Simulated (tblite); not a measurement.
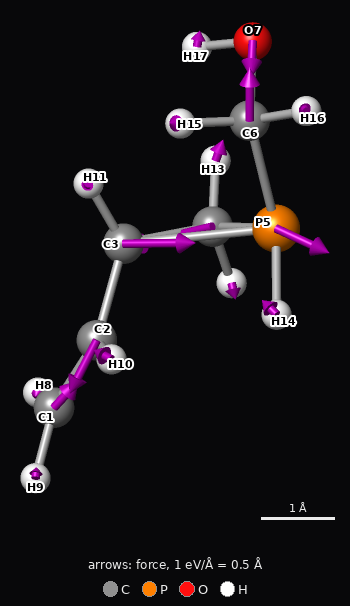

Starting geometry of C5H10OP (charge +1) with the computed forces as purple arrows. Style: ball-and-stick. Shown from a free direction.

Level of theory: GFN2-xTB geometry optimisation, gas phase in tblite. 

Q: What follows when this structure is relaxed?

A: It isn't relaxed: the largest force vector, on a C atom, is 3.18 eV/Å. The final displacements have little in common with the starting forces (cosine between the two patterns 0.13). The atom that moves furthest after the best rigid fit is an H atom (2.27 Å). Largest moves by element: H 2.27 Å, P 0.69 Å, C 0.68 Å, O 0.65 Å. Among the contacts that change: C–P 2.249 → 1.821 Å, C–C 1.480 → 1.542 Å, C–P 1.807 → 1.845 Å, H–P 1.406 → 1.373 Å. Among the angles between lasting bonds that change: C–P–C 93.3° → 119.8°, C–P–H 95.6° → 118.5°, C–C–P 87.6° → 65.8°. Among other motions, torsion angles change about C–O by about 110°. The energy falls by 1.314 eV in 189 geometry steps.

Timing: the GFN2-xTB geometry optimisation behind this (17 atoms in its input) needed 1 s on one thread of Arm Neoverse V2, with a peak memory of 0.18 GiB. The host was shared with other jobs.
